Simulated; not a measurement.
# TaSn2: what a guessed cell relaxes into

The task: take a trial cell of TaSn2 to zero force and stress.

Program: an electronic-structure code. Level of theory: DFT PBE, scalar-relativistic, plane waves, PAW. These are calculated values, not measurements.

### Step 1. The system as given

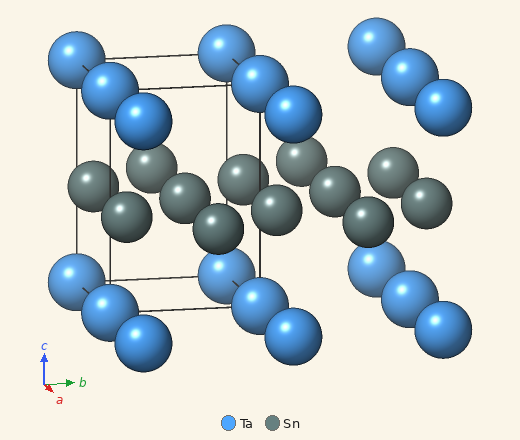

Start, viewed slightly off an axis; tantalum blue, tin teal. 2×2×1 cells are drawn. Atoms on the faces are drawn again on the opposite ones.

As a file:

```
CELL_PARAMETERS angstrom
4.56008 0.00000 0.00000
0.00000 4.56008 0.00000
0.00000 0.00000 6.73525
ATOMIC_POSITIONS crystal
Ta 0.00000 0.00000 0.00000
Sn 0.50000 0.00000 0.50000
Sn 0.00000 0.50000 0.50000
```

Recipe of the guess: random cell by space group and Wyckoff sites (P4/mmm, No. 123). The dimensions are guesses.

### Step 2. The guess as it stands, on a coarse mesh

The input, input.yaml:

```yaml
crystal:
  lattice:
    - [4.56007733, 0.0, 0.0]
    - [0.0, 4.56007733, 0.0]
    - [0.0, 0.0, 6.73524897]
  atoms:
    - { symbol: Ta, position: [0.0, 0.0, 0.0] }
    - { symbol: Sn, position: [0.5, 0.0, 0.5] }
    - { symbol: Sn, position: [0.0, 0.5, 0.5] }
basis:
  ecutwfc: 420
kpoints:
  mp_grid: { grid: [4, 4, 4] }
hamiltonian:
  xc: pbe
scf:
  occupations: { method: gaussian, width: 0.1 }
  lower_state_search: "off"
output:
  forces: true
  stress: true
  eigenvalues: true
```

Started as:

```
dft run input.yaml --threads 1 --pin off --max-ram 2560MiB --backend cpu --events-out ev --progress --plain --runs-dir out
```

The program printed (excerpt; [...] marks lines left out):

```text
Warning: RAYON_NUM_THREADS=1 ignored (pool sized by the plan → 1); use --threads N
[...]
Pseudopotentials: kind: paw
Pseudopotential: Ta, paw, valence charge 13, recommended cutoff 420 eV (normal), Ta.paw
Pseudopotential: Sn, paw, valence charge 14, recommended cutoff 420 eV (normal), Sn.paw
Functional definition: PBE
[...]
Crystal: 3 atoms, lattice volume = 140.055 Å³
Basis set: ecut = 420 eV, 2759 PW (Γ), exchange–correlation on 64×64×96 points (8 copies of the dense FFT grid, shifted against one another)
Bands: 25, of which v1, the nominal top of the filled ones, is band 21 counted from 1 (20 counted from 0)
Symmetry: 16 space group operations
Space group: P4/mmm (ITA 123), of the structure as read, at distance tolerance 5.2e-5 Å
[...]
SCF iter   7: F=-21973.175284 eV  HF=-21973.175284 eV  |F-HF|=2.87e-8  |Δ(HF+E_count)|=   4.42e-7  Δρ=5.47e-6  dr2=5.60e-8  ethr=2.44e-10  ⟨swp⟩=6.3  Hψ=1892  notcnv=0
[...]
SCF converged after 7 iterations
Free energy (F): -21973.175284 eV
[...]
E sigma→0 (E₀):  -21973.149777 eV
Entropy (-TS):   -0.051014 eV (-17.005 meV/atom)
Fermi energy:    4.829062 eV
[...]
--- Forces (eV/Å), atoms counted from 1 ---
  atom   1  Ta     0.00000000    -0.00000000     0.00000000
  atom   2  Sn     0.00000000    -0.00000000    -0.00000000
  atom   3  Sn     0.00000000    -0.00000000     0.00000000
[...]
--- Stress (GPa, compression-positive) ---
       -7.579784       0.000000      -0.000000
        0.000000      -7.579784      -0.000000
       -0.000000      -0.000000     -11.756765
  P = ⅓ Tr σ = -8.9721 GPa (-89.721 kbar)
--- Band table (eV; the first three rows and the last of 18) ---
[... band rows left out ...]
[...]
```

It took 2.3 s on 1 thread of Intel Xeon Platinum 8488C (Sapphire Rapids), shared host; peak memory 0.45 GiB.

Read-out: pressure -9.0 GPa, largest force 0.00 eV/Å, gap on this mesh none (metal). A cheap, loose relaxation comes first.

[end of part 1 of 3]
